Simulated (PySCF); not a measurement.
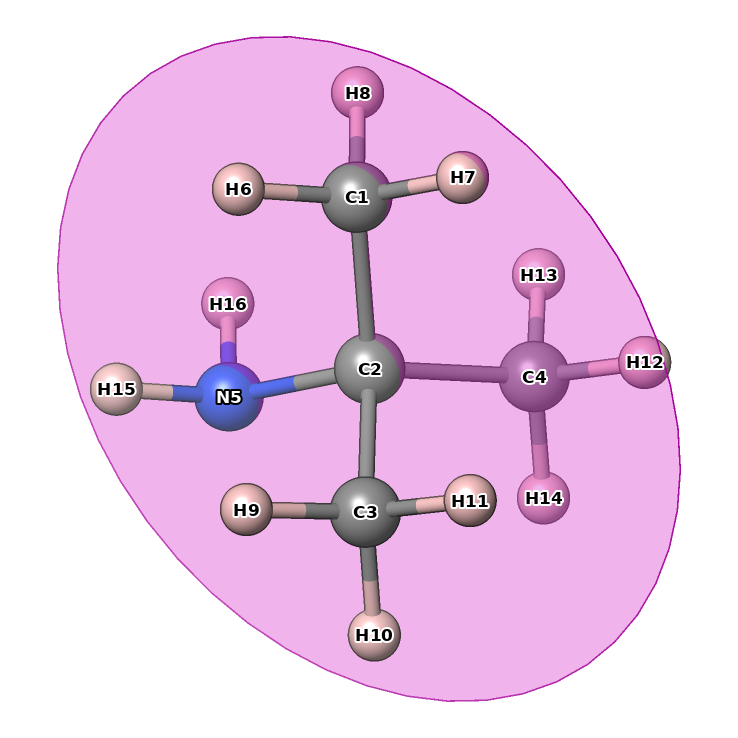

A disc through the centre of mass is drawn in. Distant atoms are faded towards the background colour. Computed geometry: PBE0-D3(BJ)/def2-TZVP optimisation. No frequency run is at hand to confirm it as a minimum.

Is the plane of the disc a mirror plane of the structure?

Answer. Yes. The reflection leaves C1, C2, N5, H7 in place and moves C3 ↔ C4; H6 ↔ H8; H9 ↔ H13; H10 ↔ H14; H11 ↔ H12; H15 ↔ H16. The point group is Cs.

Time and hardware: the PBE0-D3(BJ)/def2-TZVP geometry optimisation behind this (16 atoms in its input) took 2.2 min of wall time on one thread of Intel Xeon 6975P-C, with a peak memory of 1.1 GiB. The host was shared, so the time is rough.
